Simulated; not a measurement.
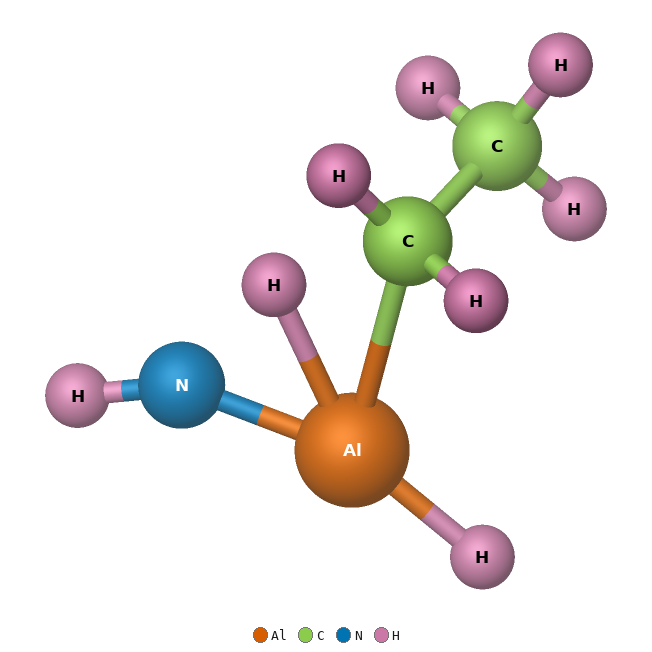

Simulated data, not a measurement (program: the program).

Ball-and-stick drawing of a structure. Every bond is drawn as one stick, whatever its order.

Geometry: start.

Question: Give the formula.

Answer: C2H8AlN, 12 atoms: 2 carbon, 8 hydrogen, 1 aluminium and 1 nitrogen.

Question: How many bonds of each kind are drawn?

Answer: 5 C–H, 2 Al–H, 1 C–Al, 1 C–C, 1 N–H, 1 Al–N. Sticks follow a distance rule.

A run of the PBE0-D4/def2-SVP calculation behind this (12 atoms in its input) took 30 s of wall time on 4 threads of AMD EPYC 9R45. The host was shared, and the program was a development build.
